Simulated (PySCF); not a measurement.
# C₂H₈N₂OSi: core binding energies at several levels of theory, part 3 of 4

PySCF 2.14.0. Atoms count from 0. Earlier steps stand in the parts before.

## (7) Core holes by ΔSCF: HF, X2C

The job: settings as JSON, then the geometry in Å.

```
{"job": {"kind": "xps", "xc": "HF"}, "charge": 0, "multiplicity": 1}
C     -1.586862     0.836937     0.680990
N     -0.619168     0.528135    -0.351020
Si    -0.071812    -1.099273    -0.651513
C      1.130857    -1.601245     0.767385
N      1.580260    -0.561034     1.514677
O      1.459504    -2.759819     0.942474
H     -1.371299     0.242141     1.583127
H     -2.635958     0.626978     0.396247
H     -1.527693     1.896812     0.979296
H     -0.679431     1.144605    -1.154458
H      0.667770    -1.079073    -1.946872
H     -1.154283    -2.129792    -0.697618
H      2.250518    -0.724037     2.258061
H      1.295518     0.381877     1.279141
```

With the program's defaults for keys left out, this is: delta-SCF UKS HF, pcX-2 on the ionised atom, pcseg-1 elsewhere, spin-free X2C.

The log of the run:

```text
ground state, core basis on atom 0 (C), 159 functions
  cycle   1  E = -553.57487286  |g| = 7.65e-01
  cycle   2  E = -553.65759210  |g| = 6.09e-01
  cycle   3  E = -553.72689430  |g| = 7.73e-02
  cycle   4  E = -553.72942614  |g| = 2.27e-02
  cycle   5  E = -553.72966439  |g| = 8.56e-03
  cycle   6  E = -553.72972108  |g| = 4.24e-03
  cycle   7  E = -553.72973441  |g| = 1.51e-03
  cycle   8  E = -553.72973582  |g| = 4.72e-04
  E(ground) = -553.72973582 Eh
hole in C 1s of atom 0
  cycle   1  E = -542.45564192  |g| = 1.49e+00
  cycle   2  E = -542.81319257  |g| = 7.50e-01
  cycle   3  E = -542.99482260  |g| = 1.06e-01
  cycle   4  E = -542.99955206  |g| = 2.49e-02
  cycle   5  E = -543.00013609  |g| = 1.65e-02
  cycle   6  E = -543.00058745  |g| = 9.57e-03
  cycle   7  E = -543.00082466  |g| = 3.59e-03
  cycle   8  E = -543.00084456  |g| = 1.55e-03
  cycle   9  E = -543.00084762  |g| = 3.90e-04
  E(ion) = -543.00084762 Eh   <S^2> = 0.7895   hole on atom = 1.000   binding energy = 291.948 eV
ground state, core basis on atom 1 (N), 159 functions
  cycle   1  E = -553.74509360  |g| = 3.20e-02
  cycle   2  E = -553.74519415  |g| = 5.55e-03
  cycle   3  E = -553.74519984  |g| = 2.96e-03
  cycle   4  E = -553.74520162  |g| = 4.10e-04
  E(ground) = -553.74520162 Eh
hole in N 1s of atom 1
  cycle   1  E = -538.18239925  |g| = 1.85e+00
  cycle   2  E = -538.59062595  |g| = 1.04e+00
  cycle   3  E = -538.87809528  |g| = 1.15e-01
  cycle   4  E = -538.88265314  |g| = 2.76e-02
  cycle   5  E = -538.88311196  |g| = 1.71e-02
  cycle   6  E = -538.88340094  |g| = 7.83e-03
  cycle   7  E = -538.88349915  |g| = 2.59e-03
  cycle   8  E = -538.88350930  |g| = 8.45e-04
  cycle   9  E = -538.88351029  |g| = 2.86e-04
  E(ion) = -538.88351029 Eh   <S^2> = 0.7764   hole on atom = 1.000   binding energy = 404.407 eV
ground state, core basis on atom 2 (Si), 170 functions
  cycle   1  E = -553.80278984  |g| = 7.49e-02
  cycle   2  E = -553.80304565  |g| = 1.23e-02
  cycle   3  E = -553.80306802  |g| = 6.30e-03
  cycle   4  E = -553.80307667  |g| = 8.79e-04
  cycle   5  E = -553.80307701  |g| = 3.06e-04
  E(ground) = -553.80307701 Eh
hole in Si 1s of atom 2
  cycle   1  E = -484.84500695  |g| = 4.32e+00
  cycle   2  E = -485.78338566  |g| = 1.01e+00
  cycle   3  E = -485.88642196  |g| = 1.20e-01
  cycle   4  E = -485.89028577  |g| = 5.57e-02
  cycle   5  E = -485.89148409  |g| = 1.06e-02
  cycle   6  E = -485.89155117  |g| = 4.25e-03
  cycle   7  E = -485.89157336  |g| = 2.11e-03
  cycle   8  E = -485.89158183  |g| = 1.19e-03
  cycle   9  E = -485.89158571  |g| = 5.19e-04
  cycle  10  E = -485.89158648  |g| = 2.36e-04
  E(ion) = -485.89158648 Eh   <S^2> = 0.7548   hole on atom = 1.000   binding energy = 1847.966 eV
hole in Si 2p of atom 2
  cycle   1  E = -549.55778820  |g| = 1.21e+00
  cycle   2  E = -549.83945359  |g| = 4.10e-01
  cycle   3  E = -549.87289046  |g| = 6.12e-02
  cycle   4  E = -549.87412848  |g| = 3.17e-02
  cycle   5  E = -549.87459517  |g| = 8.53e-03
  cycle   6  E = -549.87467754  |g| = 4.68e-03
  cycle   7  E = -549.87472009  |g| = 2.41e-03
  cycle   8  E = -549.87473369  |g| = 1.10e-03
  cycle   9  E = -549.87473691  |g| = 4.06e-04
  E(ion) = -549.87473691 Eh   <S^2> = 0.7606   hole on atom = 1.002   binding energy = 106.896 eV
  2p3/2 = 106.687 eV   2p1/2 = 107.282 eV
ground state, core basis on atom 3 (C), 159 functions
  cycle   1  E = -553.73893976  |g| = 3.62e-02
  cycle   2  E = -553.73912612  |g| = 1.03e-02
  cycle   3  E = -553.73914422  |g| = 5.40e-03
  cycle   4  E = -553.73915029  |g| = 1.07e-03
  cycle   5  E = -553.73915063  |g| = 3.46e-04
  E(ground) = -553.73915063 Eh
hole in C 1s of atom 3
  cycle   1  E = -542.40684750  |g| = 1.49e+00
  cycle   2  E = -542.67097172  |g| = 9.22e-01
  cycle   3  E = -542.93009580  |g| = 2.08e-01
  cycle   4  E = -542.94492383  |g| = 7.01e-02
  cycle   5  E = -542.94718685  |g| = 2.44e-02
  cycle   6  E = -542.94813737  |g| = 2.07e-02
  cycle   7  E = -542.94925398  |g| = 1.91e-02
  cycle   8  E = -542.94972032  |g| = 1.95e-02
  cycle   9  E = -542.94699370  |g| = 1.41e-02
  cycle  10  E = -542.94637311  |g| = 8.16e-03
  cycle  11  E = -542.94639123  |g| = 5.66e-03
  cycle  12  E = -542.94646302  |g| = 3.17e-03
  cycle  13  E = -542.94651077  |g| = 1.93e-03
  cycle  14  E = -542.94651533  |g| = 1.04e-03
  cycle  15  E = -542.94651734  |g| = 2.65e-04
  E(ion) = -542.94651734 Eh   <S^2> = 0.8276   hole on atom = 1.000   binding energy = 293.683 eV
ground state, core basis on atom 4 (N), 159 functions
  cycle   1  E = -553.74222173  |g| = 3.19e-02
  cycle   2  E = -553.74232280  |g| = 7.13e-03
  cycle   3  E = -553.74233306  |g| = 3.77e-03
  cycle   4  E = -553.74233598  |g| = 7.01e-04
  cycle   5  E = -553.74233623  |g| = 4.43e-04
  E(ground) = -553.74233623 Eh
hole in N 1s of atom 4
  cycle   1  E = -538.15232636  |g| = 1.85e+00
  cycle   2  E = -538.55666239  |g| = 1.03e+00
  cycle   3  E = -538.83180820  |g| = 1.56e-01
  cycle   4  E = -538.83896236  |g| = 7.59e-02
  cycle   5  E = -538.84117176  |g| = 1.71e-02
  cycle   6  E = -538.84156918  |g| = 7.82e-03
  cycle   7  E = -538.84166908  |g| = 3.19e-03
  cycle   8  E = -538.84169002  |g| = 1.98e-03
  cycle   9  E = -538.84170151  |g| = 1.72e-03
  cycle  10  E = -538.84171052  |g| = 1.64e-03
  cycle  11  E = -538.84173175  |g| = 1.48e-03
  cycle  12  E = -538.84178956  |g| = 1.01e-03
  cycle  13  E = -538.84181148  |g| = 5.85e-04
  cycle  14  E = -538.84181439  |g| = 1.88e-04
  E(ion) = -538.84181439 Eh   <S^2> = 0.7909   hole on atom = 1.000   binding energy = 405.464 eV
ground state, core basis on atom 5 (O), 159 functions
  cycle   1  E = -553.76005543  |g| = 3.87e-02
  cycle   2  E = -553.76017428  |g| = 1.34e-02
  cycle   3  E = -553.76020095  |g| = 6.80e-03
  cycle   4  E = -553.76020903  |g| = 7.67e-04
  cycle   5  E = -553.76020920  |g| = 3.26e-04
  E(ground) = -553.76020920 Eh
hole in O 1s of atom 5
  cycle   1  E = -533.22926394  |g| = 2.20e+00
  cycle   2  E = -533.74286927  |g| = 1.21e+00
  cycle   3  E = -534.05641040  |g| = 1.20e-01
  cycle   4  E = -534.06149723  |g| = 3.75e-02
  cycle   5  E = -534.06223515  |g| = 1.58e-02
  cycle   6  E = -534.06251370  |g| = 6.56e-03
  cycle   7  E = -534.06255747  |g| = 2.71e-03
  cycle   8  E = -534.06257297  |g| = 1.61e-03
  cycle   9  E = -534.06258232  |g| = 1.09e-03
  cycle  10  E = -534.06258882  |g| = 7.88e-04
  cycle  11  E = -534.06259325  |g| = 4.80e-04
  E(ion) = -534.06259325 Eh   <S^2> = 0.7721   hole on atom = 1.000   binding energy = 535.999 eV
```

Wall time 40 s (1 thread of Arm Neoverse V2, shared host); peak memory 0.72 GiB.

The holes in one table. −ε is the ground-state orbital energy:

| hole | stands for | environment | ΔSCF (eV; 2p as the shell's mean) | −ε (eV) | ⟨S²⟩ |
| --- | --- | --- | --- | --- | --- |
| C1s on C0 | C0 | methyl carbon bonded to N | 291.95 | 306.8 | 0.789 |
| N1s on N1 | N1 | nitrogen bonded to C, Si, H | 404.41 | 423.5 | 0.776 |
| Si1s on Si2 | Si2 | silicon bonded to C, N, 2 H | 1847.97 | 1876.4 | 0.755 |
| Si2p on Si2 | Si2 | silicon bonded to C, N, 2 H | 106.89 | 115.5 | 0.761 |
| C1s on C3 | C3 | carbonyl carbon | 293.68 | 308.4 | 0.828 |
| N1s on N4 | N4 | amide-type nitrogen | 405.46 | 424.2 | 0.791 |
| O1s on O5 | O5 | amide-type carbonyl oxygen | 536.00 | 558.7 | 0.772 |

With the spin-orbit splitting: Si2 2p3/2 106.69, 2p1/2 107.28 eV. The table gives each 2p level as the mean over the whole 2p shell (two parts 2p3/2, one part 2p1/2), which differs a little from the single hole in the log.

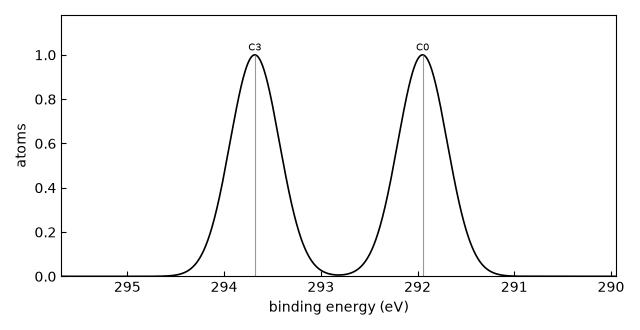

The C1s photoelectron lines, weighted by the number of atoms. Lines are broadened to a width of 0.60 eV (Gaussian).

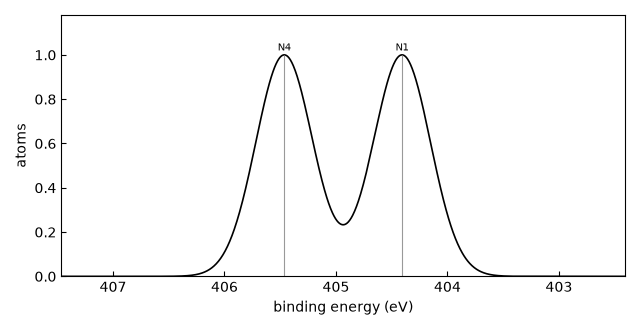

The N1s photoelectron lines, weighted by the number of atoms. Lines are broadened to a width of 0.60 eV (Gaussian).

## (8) X-ray photoelectron lines: SCAN, X2C

Settings changed since step 7:

```diff
@@ -1,2 +1,2 @@
-{"job": {"kind": "xps", "xc": "HF"}, "charge": 0, "multiplicity": 1}
+{"job": {"kind": "xps", "basis": "pcX-1"}, "charge": 0, "multiplicity": 1}
 C     -1.586862     0.836937     0.680990
```

With the program's defaults for keys left out, this is: delta-SCF UKS SCAN, pcX-1 on the ionised atom, pcseg-1 elsewhere, spin-free X2C.

The log of the run:

```text
ground state, core basis on atom 0 (C), 138 functions
  cycle   1  E = -555.62329577  |g| = 8.34e-01
  cycle   2  E = -554.64165716  |g| = 2.19e+00
  cycle   3  E = -555.73707376  |g| = 3.97e-01
  cycle   4  E = -555.76879930  |g| = 1.50e-01
  cycle   5  E = -555.77370686  |g| = 3.46e-02
  cycle   6  E = -555.77398949  |g| = 1.10e-02
  cycle   7  E = -555.77401878  |g| = 1.97e-03
  cycle   8  E = -555.77402029  |g| = 5.96e-04
  cycle   9  E = -555.77401767  |g| = 2.46e-04
  E(ground) = -555.82110382 Eh
hole in C 1s of atom 0
  cycle   1  E = -544.49651609  |g| = 1.50e+00
  cycle   2  E = -541.09439464  |g| = 2.70e+00
  cycle   3  E = -544.45189834  |g| = 1.10e+00
  cycle   4  E = -544.95226414  |g| = 4.76e-01
  cycle   5  E = -545.00113159  |g| = 3.14e-01
  cycle   6  E = -545.04151051  |g| = 1.07e-01
  cycle   7  E = -545.04610820  |g| = 2.43e-02
  cycle   8  E = -545.04636841  |g| = 8.46e-03
  cycle   9  E = -545.04640644  |g| = 3.50e-03
  cycle  10  E = -545.04641348  |g| = 1.99e-03
  cycle  11  E = -545.04641568  |g| = 8.43e-04
  cycle  12  E = -545.04641708  |g| = 2.84e-04
  E(ion) = -545.09228142 Eh   <S^2> = 0.7702   hole on atom = 1.000   binding energy = 291.946 eV
ground state, core basis on atom 1 (N), 138 functions
  cycle   1  E = -555.77471969  |g| = 4.99e-02
  cycle   2  E = -555.77417764  |g| = 6.93e-02
  cycle   3  E = -555.77520174  |g| = 8.27e-03
  cycle   4  E = -555.77521004  |g| = 5.65e-03
  cycle   5  E = -555.77521789  |g| = 1.78e-03
  cycle   6  E = -555.77521834  |g| = 3.62e-04
  E(ground) = -555.82040606 Eh
hole in N 1s of atom 1
  cycle   1  E = -540.19816044  |g| = 1.86e+00
  cycle   2  E = -537.54022044  |g| = 2.68e+00
  cycle   3  E = -540.29047878  |g| = 1.13e+00
  cycle   4  E = -540.74098392  |g| = 6.20e-01
  cycle   5  E = -540.85984465  |g| = 2.97e-01
  cycle   6  E = -540.89828195  |g| = 6.51e-02
  cycle   7  E = -540.90039262  |g| = 1.41e-02
  cycle   8  E = -540.90047816  |g| = 6.75e-03
  cycle   9  E = -540.90049836  |g| = 1.99e-03
  cycle  10  E = -540.90050077  |g| = 6.70e-04
  cycle  11  E = -540.90050029  |g| = 2.01e-04
  E(ion) = -540.94541634 Eh   <S^2> = 0.7644   hole on atom = 1.000   binding energy = 404.769 eV
ground state, core basis on atom 2 (Si), 150 functions
  cycle   1  E = -555.87244009  |g| = 1.83e-01
  cycle   2  E = -555.87203671  |g| = 6.17e-02
  cycle   3  E = -555.87150179  |g| = 7.50e-02
  cycle   4  E = -555.87277770  |g| = 7.73e-03
  cycle   5  E = -555.87278190  |g| = 4.51e-03
  cycle   6  E = -555.87278724  |g| = 6.12e-04
  cycle   7  E = -555.87278604  |g| = 1.09e-04
  E(ground) = -555.87805447 Eh
hole in Si 1s of atom 2
  cycle   1  E = -486.93814410  |g| = 4.35e+00
  cycle   2  E = -486.85204777  |g| = 2.22e+00
  cycle   3  E = -487.33085865  |g| = 1.15e+00
  cycle   4  E = -487.80378028  |g| = 6.87e-01
  cycle   5  E = -487.93817098  |g| = 3.37e-01
  cycle   6  E = -487.98719277  |g| = 1.19e-01
  cycle   7  E = -487.99337389  |g| = 3.05e-02
  cycle   8  E = -487.99381396  |g| = 1.07e-02
  cycle   9  E = -487.99386852  |g| = 3.53e-03
  cycle  10  E = -487.99387323  |g| = 1.47e-03
  cycle  11  E = -487.99387410  |g| = 2.50e-04
  E(ion) = -488.00817416 Eh   <S^2> = 0.7523   hole on atom = 1.000   binding energy = 1846.834 eV
hole in Si 2p of atom 2
  cycle   1  E = -551.59451827  |g| = 1.23e+00
  cycle   2  E = -551.34198211  |g| = 1.21e+00
  cycle   3  E = -551.76560425  |g| = 5.83e-01
  cycle   4  E = -551.89198192  |g| = 2.37e-01
  cycle   5  E = -551.90833756  |g| = 1.20e-01
  cycle   6  E = -551.91487633  |g| = 3.73e-02
  cycle   7  E = -551.91555143  |g| = 7.73e-03
  cycle   8  E = -551.91557579  |g| = 3.44e-03
  cycle   9  E = -551.91558121  |g| = 1.21e-03
  cycle  10  E = -551.91558290  |g| = 2.96e-04
  E(ion) = -551.93292857 Eh   <S^2> = 0.7516   hole on atom = 1.002   binding energy = 107.352 eV
  2p3/2 = 107.121 eV   2p1/2 = 107.742 eV
ground state, core basis on atom 3 (C), 138 functions
  cycle   1  E = -555.77215672  |g| = 4.87e-02
  cycle   2  E = -555.77180612  |g| = 6.25e-02
  cycle   3  E = -555.77261474  |g| = 2.24e-02
  cycle   4  E = -555.77270642  |g| = 7.64e-03
  cycle   5  E = -555.77271723  |g| = 2.25e-03
  cycle   6  E = -555.77272020  |g| = 5.74e-04
  cycle   7  E = -555.77272240  |g| = 9.23e-05
  E(ground) = -555.81995922 Eh
hole in C 1s of atom 3
  cycle   1  E = -544.44647073  |g| = 1.50e+00
  cycle   2  E = -542.11319293  |g| = 2.35e+00
  cycle   3  E = -544.54861129  |g| = 9.33e-01
  cycle   4  E = -544.82872846  |g| = 6.32e-01
  cycle   5  E = -544.86548108  |g| = 5.48e-01
  cycle   6  E = -544.99701056  |g| = 1.09e-01
  cycle   7  E = -545.00230836  |g| = 2.43e-02
  cycle   8  E = -545.00259128  |g| = 7.30e-03
  cycle   9  E = -545.00261902  |g| = 2.57e-03
  cycle  10  E = -545.00262526  |g| = 1.27e-03
  cycle  11  E = -545.00262712  |g| = 7.14e-04
  cycle  12  E = -545.00262805  |g| = 3.43e-04
  E(ion) = -545.04879570 Eh   <S^2> = 0.7773   hole on atom = 1.000   binding energy = 293.098 eV
ground state, core basis on atom 4 (N), 138 functions
  cycle   1  E = -555.77503685  |g| = 5.62e-02
  cycle   2  E = -555.77386428  |g| = 8.92e-02
  cycle   3  E = -555.77565928  |g| = 1.17e-02
  cycle   4  E = -555.77566189  |g| = 1.13e-02
  cycle   5  E = -555.77568799  |g| = 2.17e-03
  cycle   6  E = -555.77568759  |g| = 2.32e-04
  E(ground) = -555.82083078 Eh
hole in N 1s of atom 4
  cycle   1  E = -540.17167170  |g| = 1.86e+00
  cycle   2  E = -538.31167553  |g| = 2.61e+00
  cycle   3  E = -540.48902072  |g| = 9.22e-01
  cycle   4  E = -540.67181024  |g| = 6.91e-01
  cycle   5  E = -540.83897271  |g| = 2.32e-01
  cycle   6  E = -540.85986081  |g| = 9.32e-02
  cycle   7  E = -540.86362789  |g| = 1.16e-02
  cycle   8  E = -540.86369794  |g| = 3.64e-03
  cycle   9  E = -540.86370492  |g| = 1.37e-03
  cycle  10  E = -540.86370591  |g| = 6.19e-04
  cycle  11  E = -540.86370604  |g| = 2.13e-04
  E(ion) = -540.90796445 Eh   <S^2> = 0.7642   hole on atom = 1.000   binding energy = 405.800 eV
ground state, core basis on atom 5 (O), 138 functions
  cycle   1  E = -555.77639525  |g| = 3.63e-02
  cycle   2  E = -555.77597847  |g| = 5.12e-02
  cycle   3  E = -555.77653348  |g| = 1.64e-02
  cycle   4  E = -555.77656613  |g| = 1.12e-02
  cycle   5  E = -555.77658965  |g| = 1.25e-03
  cycle   6  E = -555.77659130  |g| = 9.59e-05
  E(ground) = -555.82084192 Eh
hole in O 1s of atom 5
  cycle   1  E = -535.22064493  |g| = 2.22e+00
  cycle   2  E = -533.55002880  |g| = 2.40e+00
  cycle   3  E = -535.38003717  |g| = 1.12e+00
  cycle   4  E = -536.00939100  |g| = 3.20e-01
  cycle   5  E = -536.03833336  |g| = 1.27e-01
  cycle   6  E = -536.04430337  |g| = 5.08e-02
  cycle   7  E = -536.04538152  |g| = 1.59e-02
  cycle   8  E = -536.04547200  |g| = 8.75e-03
  cycle   9  E = -536.04550916  |g| = 1.59e-03
  cycle  10  E = -536.04551204  |g| = 8.66e-04
  cycle  11  E = -536.04551242  |g| = 4.65e-04
  E(ion) = -536.09255865 Eh   <S^2> = 0.7648   hole on atom = 1.000   binding energy = 536.834 eV
```

Wall time 46 s (1 thread of Arm Neoverse V2, shared host); peak memory 0.52 GiB.

The holes in one table. −ε is the ground-state orbital energy:

| hole | stands for | environment | ΔSCF (eV; 2p as the shell's mean) | −ε (eV) | ⟨S²⟩ |
| --- | --- | --- | --- | --- | --- |
| C1s on C0 | C0 | methyl carbon bonded to N | 291.95 | 274.5 | 0.770 |
| N1s on N1 | N1 | nitrogen bonded to C, Si, H | 404.77 | 385.7 | 0.764 |
| Si1s on Si2 | Si2 | silicon bonded to C, N, 2 H | 1846.83 | 1793.6 | 0.752 |
| Si2p on Si2 | Si2 | silicon bonded to C, N, 2 H | 107.33 | 96.5 | 0.752 |
| C1s on C3 | C3 | carbonyl carbon | 293.10 | 275.8 | 0.777 |
| N1s on N4 | N4 | amide-type nitrogen | 405.80 | 386.4 | 0.764 |
| O1s on O5 | O5 | amide-type carbonyl oxygen | 536.83 | 515.3 | 0.765 |

With the spin-orbit splitting: Si2 2p3/2 107.12, 2p1/2 107.74 eV. The table gives each 2p level as the mean over the whole 2p shell (two parts 2p3/2, one part 2p1/2), which differs a little from the single hole in the log.

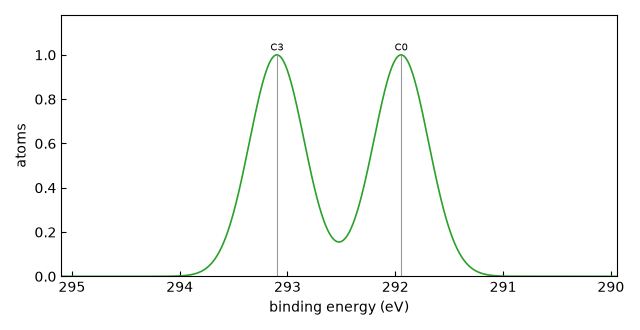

The C1s photoelectron lines, weighted by the number of atoms. Lines are broadened to a width of 0.60 eV (Gaussian).

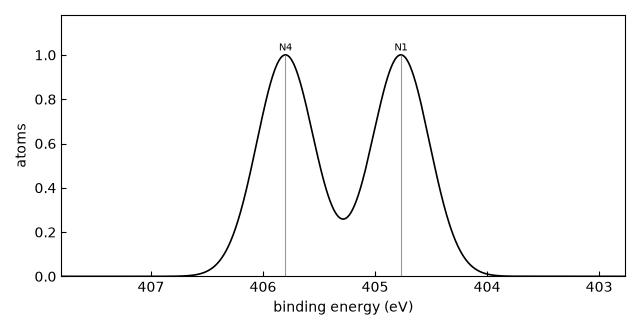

The N1s photoelectron lines, weighted by the number of atoms. Lines are broadened to a width of 0.60 eV (Gaussian).

(Continued in part 4 of 4.)
